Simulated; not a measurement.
## Energy of MgO along a shift of atoms along one path

System: MgO (slab, 2 atoms in the cell).
Method: DFT PBE+D3(BJ), scalar-relativistic, plane waves, PAW, no spin polarisation.

The 7 runs differ only in the geometry, by a shift of atoms along one path in a fixed cell. The shift s is measured from run 4: Mg1 moves along the Cartesian direction (0.00, 0.00, −1.00), and O2 with it in fixed proportion.

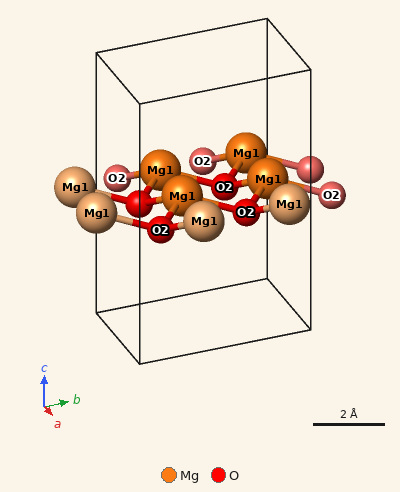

Figure 1. The structure of run 4 (ball-and-stick view of the 2 × 2 repeat of the cell, with the vacuum cut short, seen slightly off an axis; neighbours outside the cell are drawn fainter; atoms are numbered from 1 in the order of the input).

**Input of run 4**
```yaml
crystal:
  lattice:
    - [3.214, 0.0, 0.0]
    - [-1.607, 2.7834056478, 0.0]
    - [0.0, 0.0, 28.0]
  atoms:
    - { symbol: Mg, position: [0.3333333333, 0.6666666667, 0.5101964286] }
    - { symbol: O, position: [0.6666666667, 0.3333333333, 0.4898035714] }
  periodic: [true, true, false]
basis:
  ecutwfc: 420
kpoints:
  mp_grid: { grid: [9, 9, 1] }
hamiltonian:
  xc: pbe
  dispersion: d3bj
scf:
  occupations: { method: gaussian, width: 0.02 }
output:
  forces: true
  stress: true
  eigenvalues: true
```

Command:
```bash
dft run input.yaml --threads 4 --pin off --max-ram 12288MiB --backend cpu --events-out ev --progress --plain --runs-dir out
```

Lattice vectors (Å) and fractional positions of run 4:
```
   3.214000    0.000000    0.000000
  -1.607000    2.783406    0.000000
   0.000000    0.000000   28.000000
Mg  0.333333  0.666667  0.510196
O   0.666667  0.333333  0.489804
```

Run 5 differs from it as follows:
```diff
-    - { symbol: Mg, position: [0.3333333333, 0.6666666667, 0.5101964286] }
-    - { symbol: O, position: [0.6666666667, 0.3333333333, 0.4898035714] }
+    - { symbol: Mg, position: [0.3333333333, 0.6666666667, 0.5076607143] }
+    - { symbol: O, position: [0.6666666667, 0.3333333333, 0.4923392857] }
```

**Results, with one run withheld**

| run | shift s of Mg1 (Å) | free energy per atom, from the lowest run given (meV) | gap on the mesh (eV) | force along the path (eV/Å) |
| --- | --- | --- | --- | --- |
| 1 | −0.2145 | 1119.60 | 0.02 | 8.838 |
| 2 | −0.1430 | 820.87 | 0.48 | 7.784 |
| 3 | −0.0715 | 565.48 | 1.02 | 6.484 |
| 4 | 0.0000 | 358.02 | 1.60 | 5.120 |
| 5 | 0.0710 | ? | ? | ? |
| 6 | 0.1425 | 88.20 | 2.75 | 2.485 |
| 7 | 0.2855 | 0.00 | 3.58 | 0.000 |

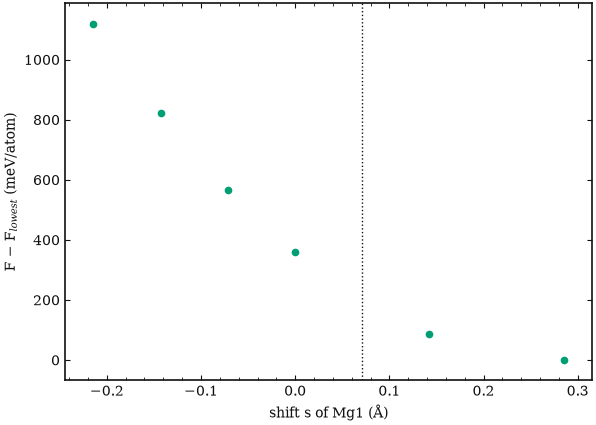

Figure 2. Free energy per atom of the runs given; the dotted line marks run 5.

Estimate the energy of run 5 from the others.

A cubic polynomial in the coordinate, fitted to the 6 runs given, misses them by at most 1.53 meV per atom. With x = s + 0.0002, it reads F = 359.76 − 2561.3 x + 4587.5 x² − 97.12 x³ (meV per atom). At run 5 it gives 200.62 meV per atom, and the run itself gives 200.10. The slope of the fit gives a force −dF/ds of 3.819 eV/Å along the path (summed over the atoms that move), and the printed forces give 3.784 eV/Å. The fit has its minimum at s = 0.2815 Å. So low a polynomial doesn't follow these energies more closely. The gap on the mesh goes, without turning, from 0.02 eV in run 1 to 3.58 eV in run 7; run 5 has 2.22 eV. These are gaps of this functional on this mesh, which can miss the band edges; they aren't the measured gap.

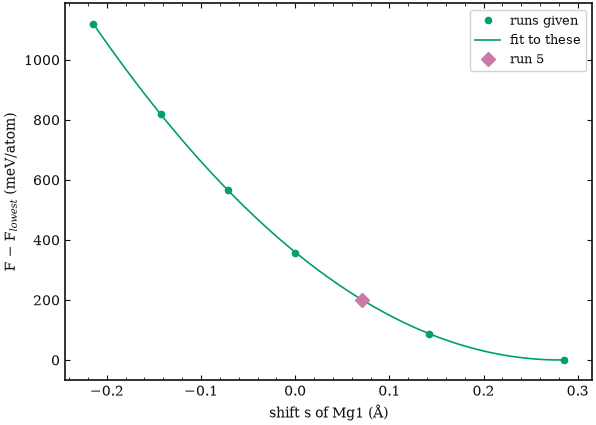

Figure 3. The fit and the withheld run.

**Output, shortened to warnings, some set-up lines, iterations and results (run 5)**
```
Basis set: ecut = 420 eV, 4989 PW (Γ), exchange–correlation on 48×48×384 points (8 copies of the dense FFT grid, shifted against one another)
Symmetry: 6 space group operations
k-points: 12 of 81 (time reversal used)
Initial density: superposition of atomic densities (neutral atoms: chi_scale 0, normalization atom), corrected by the library's trained network
[...]
SCF iter   1: F=—  HF=-2492.940609 eV  |F-HF|=—  |Δ(HF+E_count)|=         —  Δρ=1.52e-3  dr2=8.48e-3  ethr=1.77e-3  ⟨swp⟩=8.3  Hψ=1088  notcnv=0
SCF iter   2: F=—  HF=-2492.941093 eV  |F-HF|=—  |Δ(HF+E_count)|=   4.84e-4  Δρ=1.47e-3  dr2=1.19e-2  ethr=5.30e-5  ⟨swp⟩=3.8  Hψ=443  notcnv=0
SCF iter   3: F=—  HF=-2492.939241 eV  |F-HF|=—  |Δ(HF+E_count)|=   1.85e-3  Δρ=5.15e-4  dr2=3.97e-4  ethr=5.30e-5  ⟨swp⟩=2.2  Hψ=230  notcnv=0
SCF iter   4: F=—  HF=-2492.939586 eV  |F-HF|=—  |Δ(HF+E_count)|=   3.45e-4  Δρ=1.52e-4  dr2=2.85e-5  ethr=2.48e-6  ⟨swp⟩=3.2  Hψ=254  notcnv=0
SCF iter   5: F=—  HF=-2492.939735 eV  |F-HF|=—  |Δ(HF+E_count)|=   1.49e-4  Δρ=1.85e-5  dr2=6.85e-7  ethr=1.78e-7  ⟨swp⟩=4.1  Hψ=323  notcnv=0
SCF iter   6: F=-2492.939738 eV  HF=-2492.939738 eV  |F-HF|=3.20e-8  |Δ(HF+E_count)|=   3.07e-6  Δρ=7.54e-6  dr2=8.98e-8  ethr=6.25e-10  ⟨swp⟩=13.1  Hψ=961  notcnv=0
SCF 1 converged in 6 iterations: F = -2492.939738 eV  dr2 = 8.98e-8
SCF converged after 6 iterations
Free energy (F): -2492.939738 eV
Harris-Foulkes:  -2492.939738 eV  (|F-HF|=3.20e-8)
Internal energy: -2492.939738 eV  (E = F + TS)
E sigma→0 (E₀):  -2492.939738 eV
Fermi energy:    -4.709812 eV
--- Per-component energies (eV) ---
  E_band       = -504.200383
  E_kinetic    = 252.146667
  E_local      = -18584.193437  (includes V_loc(G=0)·N_el)
  E_nonlocal   = 143.278457
  E_hartree    = 8939.387074
  E_xc         = -103.534973
  E_vxc        = -132.458772  (∫ρ·V_xc dr)
  E_paw        = -449.557441  (= ΣΔE_a)
  E_vpaw       = -61.736873  (= ΣTr[D̂ρ^β])
  E_aug_tail   = 0.002436  (compensation charges beyond the density's cutoff)
  E_ewald      = 7309.699580
  E_disp       = -0.168101  (pairwise vdW)
  E_smearing   = -0.000000  (= −TS)
  E_closure    = -0.000000  (closes the sum)
  Σ components = -2492.939738   (vs F -2492.939738, Δ=0.00e0)
--- Forces (eV/Å), atoms counted from 1 ---
  atom   1  Mg    -0.00000000    -0.00000000    -1.89201004
  atom   2  O      0.00000000     0.00000000     1.89178727
  max |Σ_I F_I| component: 2.23e-4 eV/Å
--- 2D stress c σ (N/m, compression-positive) ---
        1.747466       0.000000       0.000000
        0.000000       1.747466       0.000000
        0.000000       0.000000       0.000000
  P = ½ c Tr σ = 1.7475 N/m
  ° read free of the cell's end (the report's vacuum.weakly_bound_levels)
  °? not known for the slab's own: over its row's bound_up_to_ev there, or no deeper under its free states than its continued_xc_part_ev in size
```
